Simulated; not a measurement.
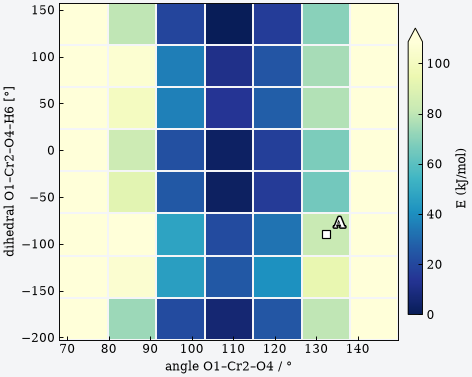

ClCrHO₃, SMILES [O]=[Cr](=[O])([OH])[Cl]. Coordinates scanned: (1) angle O1–Cr2–O4; (2) dihedral O1–Cr2–O4–H6. Nothing is relaxed (all other coordinates rigid). The scan uses a 7 × 8 grid. Points are written as (first, second). All energies are given in kJ/mol relative to the lowest grid point. Energies and slopes of some neighbouring points disagree (a jump in structure or state, or too coarse a mesh). All numbers below come from RKS PBE0-D4/def2-TZVP.

In the figure: one coloured cell a grid point, one colour for all values above the top of the scale, the point A.

**Which way does the force act at A, and how strong is it?**

A, at (132.3°, −90°), is not a stationary point. The computed force is 5.9 kJ/mol for each degree towards smaller values of angle O1–Cr2–O4 and 0.47 kJ/mol for each degree towards larger values of dihedral O1–Cr2–O4–H6.

Run time: the run behind this (6 atoms in its input) took 9.3 min of wall time on one thread of Intel Xeon Platinum 8488C (Sapphire Rapids). The host was shared with other jobs. The program was a development build.
